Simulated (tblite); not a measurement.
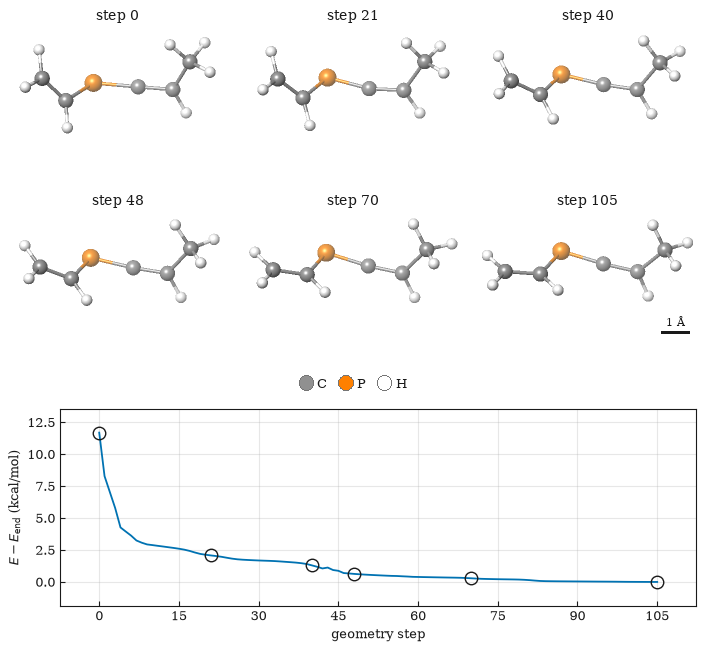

Frames of a relaxation of C5H7P, marked on the history of the run. Style: ball-and-stick. Shown at a tilt.

The calculation used GFN2-xTB geometry optimisation, gas phase (tblite). 

Describe the path.

After 105 geometry steps the energy has fallen by 11.7 kcal/mol. An H atom moves most after the best rigid fit: 1.23 Å. Largest moves by element: H 1.23 Å, P 0.66 Å, C 0.50 Å. Near-neighbour distances that change, for instance: C–P 1.865 → 1.822 Å, C–P 1.681 → 1.642 Å, C–H 1.125 → 1.089 Å, C–C 1.467 → 1.500 Å. Among the angles between lasting bonds that change: C–P–C 112.3° → 98.9°, C–C–H 126.1° → 115.1°, C–C–C 117.9° → 124.9°. Among other motions, groups turn about C–P by about 60°, C–C by about 20°. From step 0 to 21: an H atom moves most (0.31 Å), energy −9.61 kcal/mol. From step 21 to 40: an H atom moves most (0.41 Å), energy −0.78 kcal/mol. From step 40 to 48: H atoms move most (0.26 Å), energy −0.67 kcal/mol. From step 48 to 70: an H atom moves most (0.37 Å), energy −0.34 kcal/mol. From step 70 to 105: an H atom moves most (0.28 Å), energy −0.29 kcal/mol.
